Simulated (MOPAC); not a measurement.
# PM3 run of C3H4O2 (glycidaldehyde)

Aim: the vertical ionisation energy of C3H4O2 (glycidaldehyde) at PM3, from 2 runs. 

The results are computed with MOPAC 23.2.5.

3 further runs of the same task are left out: 1 that didn't finish, 2 set aside as unsound or not needed.

**1. The system as given**

C3H4O2 has 9 atoms, charge 0, and is taken as a singlet. As SMILES, `O=CC1CO1`. Geometry: optimised at PM3. This is one conformer, not always the lowest.

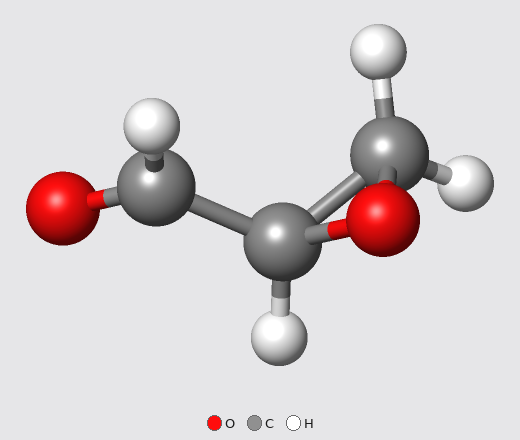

The structure, seen from a chosen angle (oxygen red, carbon grey, hydrogen white).

**2. Vibrational wavenumbers at PM3**

File run.mop:

```
PM3 FORCE THERMO SINGLET THREADS=1 AUX(PRECISION=6)
frequencies of C3H4O2
O=CC1CO1
O     -0.415786 +1     2.117834 +1     0.986283 +1
C     -0.170026 +1     1.391887 +1     0.052855 +1
C      0.522658 +1     0.068165 +1     0.250202 +1
C     -0.169494 +1    -1.185484 +1    -0.160372 +1
O      0.882355 +1    -0.632498 +1    -0.952873 +1
H     -0.447885 +1     1.673024 +1    -0.975833 +1
H      1.279872 +1     0.053804 +1     1.057830 +1
H      0.039529 +1    -2.139373 +1     0.338575 +1
H     -1.172834 +1    -1.167959 +1    -0.603825 +1
```

Launch:

```bash
$ mopac run.mop
```

run.out:

```text
MOPAC v23.2.5
PM3 CALCULATION RESULTS
[...]
           Empirical Formula: C3 H4 O2  =     9 atoms
      MOLECULAR POINT GROUP   :   C1
[...]
 DIPOLE           X         Y         Z       TOTAL
 POINT-CHG.     0.634     0.398     1.190     1.406
 HYBRID         0.416     0.102    -0.038     0.430
 SUM            1.050     0.499     1.152     1.637
          GRADIENT NORM =   0.01493
[...]
          ZERO POINT ENERGY      40.866 KCAL/MOL
[...]
 FREQUENCY            58.25         O 1 -- C 2         +25.4% (653.6%)      0.0%
[...]
 FREQUENCY           316.62         C 4 -- O 5         +20.8% (168.8%)      0.0%
[...]
 FREQUENCY          2940.44         C 2 -- H 6         +93.4% ( 98.4%)    100.0%
[...]
 FREQUENCY          2963.75         C 3 -- H 7         +93.2% ( 98.2%)    100.0%
[...]
 FREQUENCY          3040.35         C 4 -- H 9         +67.6% ( 84.7%)     98.5%
[...]
 FREQUENCY          3055.24         C 4 -- H 8         +69.1% ( 83.1%)     98.5%
[...]
   TEMP. (K)   PARTITION FUNCTION   H.O.F.    ENTHALPY  HEAT CAPACITY ENTROPY
                                   KCAL/MOL   CAL/MOLE    CAL/K/MOL  CAL/K/MOL
 298.00  VIB.     0.7520D+01                  1348.0683    10.1163     8.5330
         ROT.     0.6499D+05                   888.2803     2.9808    25.0031
         INT.     0.4887D+06                  2236.3486    13.0971    33.5360
         TRA.     0.5914D+27                  1480.4672     4.9680    38.7392
         TOT.                      -40.359    3716.8158    18.0651    72.2752
 200.00  VIB.     0.3651D+01                   568.6922     5.9328     5.4170
         ROT.     0.3573D+05                   596.1613     2.9808    23.8144
[...]
           FORCE CONSTANT IN CARTESIAN COORDINATES (Millidynes/A)
    ATOM   CHEMICAL       X               Y               Z
   NUMBER   SYMBOL  FORCE CONSTANT  FORCE CONSTANT  FORCE CONSTANT
      1       O       16.325989        1.016305        0.284059
      2       C       18.336613        8.257734        2.668139
      3       C       10.384757        8.052984        6.165429
      4       C        4.771356        8.675926       11.347997
      5       O        6.324818        1.609272        4.655987
      6       H        1.771410        3.753742        0.299603
      7       H        1.389828        3.012554        1.707095
      8       H        0.733193        4.613292        1.017858
      9       H        0.586169        2.560751        3.187335
[...]
 * JOB ENDED NORMALLY *
[...]
```

It took 0.14 s on 1 thread of Arm Neoverse N1, shared host.

**3. The doublet cation: a single-point energy at PM3**

File mol.mop:

```
PM3 DOUBLET 1SCF DISP CHARGE=1 AUX(PRECISION=6) THREADS=1


O     -0.415786 +1     2.117834 +1     0.986283 +1
C     -0.170026 +1     1.391887 +1     0.052855 +1
C      0.522658 +1     0.068165 +1     0.250202 +1
C     -0.169494 +1    -1.185484 +1    -0.160372 +1
O      0.882355 +1    -0.632498 +1    -0.952873 +1
H     -0.447885 +1     1.673024 +1    -0.975833 +1
H      1.279872 +1     0.053804 +1     1.057830 +1
H      0.039529 +1    -2.139373 +1     0.338575 +1
H     -1.172834 +1    -1.167959 +1    -0.603825 +1
```

Launch:

```bash
$ mopac mol.mop
```

mol.out:

```text
MOPAC v23.2.5
PM3 CALCULATION RESULTS
[...]
           Empirical Formula: C3 H4 O2  =     9 atoms
      MOLECULAR POINT GROUP   :   C1
[...]
     SCF FIELD WAS ACHIEVED
[...]
                              SUM =        198.36539 KCAL/MOL = FINAL HEAT OF FORMATION
          TOTAL ENERGY            =       -992.49986 EV
          ELECTRONIC ENERGY       =      -3040.04805 EV
          CORE-CORE REPULSION     =       2047.54819 EV
          COSMO AREA              =        104.21 SQUARE ANGSTROMS
          COSMO VOLUME            =         88.00 CUBIC ANGSTROMS
          IONIZATION POTENTIAL    =         17.017018 EV
          ALPHA SOMO LUMO (EV)    =        -17.095 -7.550
          BETA  SOMO LUMO (EV)    =        -17.017 -9.715
          NO. OF ALPHA ELECTRONS  =         14
          NO. OF BETA  ELECTRONS  =         13
          MOLECULAR WEIGHT        =         72.0634         POINT GROUP:  C1
[...]
                             CARTESIAN COORDINATES
   1    O       -0.415786000     2.117834000     0.986283000
   2    C       -0.170026000     1.391887000     0.052855000
   3    C        0.522658000     0.068165000     0.250202000
   4    C       -0.169494000    -1.185484000    -0.160372000
   5    O        0.882355000    -0.632498000    -0.952873000
   6    H       -0.447885000     1.673024000    -0.975833000
   7    H        1.279872000     0.053804000     1.057830000
   8    H        0.039529000    -2.139373000     0.338575000
   9    H       -1.172834000    -1.167959000    -0.603825000
           Empirical Formula: C3 H4 O2  =     9 atoms
      MOLECULAR POINT GROUP   :   C1
[...]
              NET ATOMIC CHARGES AND DIPOLE CONTRIBUTIONS
  ATOM NO.   TYPE          CHARGE      No. of ELECS.   s-Pop       p-Pop
    1          O           0.177963        5.8220     1.85468     3.96735
    2          C           0.324737        3.6753     1.24374     2.43153
    3          C          -0.063281        4.0633     1.19110     2.87218
    4          C           0.097129        3.9029     1.16657     2.73630
    5          O          -0.167988        6.1680     1.89924     4.26875
    6          H           0.226644        0.7734     0.77336
    7          H           0.179268        0.8207     0.82073
    8          H           0.126114        0.8739     0.87389
    9          H           0.099414        0.9006     0.90059
 DIPOLE           X         Y         Z       TOTAL
 POINT-CHG.    -2.116     2.234     1.171     3.293
 HYBRID        -0.006     0.308    -0.279     0.416
 SUM           -2.122     2.542     0.892     3.429
[...]
                    (S**2)  =    0.764008
[...]
 * JOB ENDED NORMALLY *
[...]
```

Wall time 0.04 s (1 thread of Arm Neoverse N1, shared host).

**4. Results**

Level: PM3.

| quantity | value |
| --- | --- |
| run 2, PM3: heat of formation | -40.4 kcal/mol |
| run 2, PM3: lowest harmonic wavenumber | 58 cm⁻¹ |
| run 2, PM3: highest harmonic wavenumber | 3055 cm⁻¹ |
| run 2, PM3: zero-point energy | 171.0 kJ/mol |
| doublet cation: total energy | -36.47370 Eh |
| doublet cation: HOMO energy (over α and β) | -17.02 eV |
| doublet cation: LUMO energy (over α and β) | -9.71 eV |
| doublet cation: heat of formation | 198.4 kcal/mol |
| doublet cation: ⟨S²⟩ | 0.764 |
| vertical ionisation energy (to the doublet cation) | 10.352 eV |

**Reading.** The vertical ionisation energy comes to 10.35 eV (999 kJ/mol). All 21 modes (run 2, PM3) are real, so the shape is a minimum at this level.
